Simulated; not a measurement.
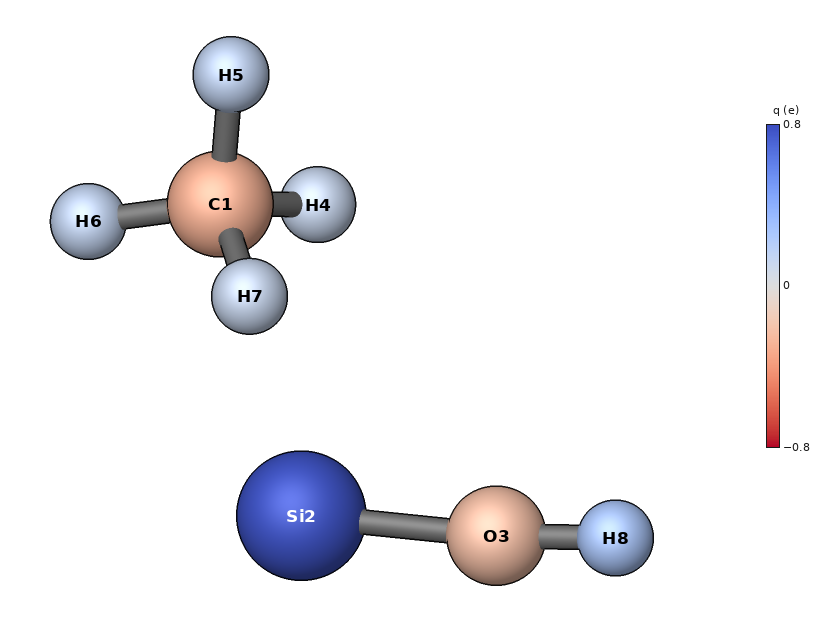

Atoms are coloured by their Mulliken charges. The species has charge +1 and is a spin singlet. The computed structure is the end point of a PBE-D4/def2-SVP optimisation. No frequency run is at hand to confirm it as a minimum. Method: RKS PBE-D4/def2-SVP.

List the Mulliken charges.

```tsv
atom	value (e)
C1	−0.29
Si2	0.76
O3	−0.21
H4	0.11
H5	0.14
H6	0.14
H7	0.11
H8	0.25
```

Mulliken values depend strongly on the basis set and can even reverse the polarity of a bond.

Timing: the run behind this (8 atoms in its input) took 15 s of wall time on 2 threads of Arm Neoverse V2. The host was shared with other jobs. The program was a development build.
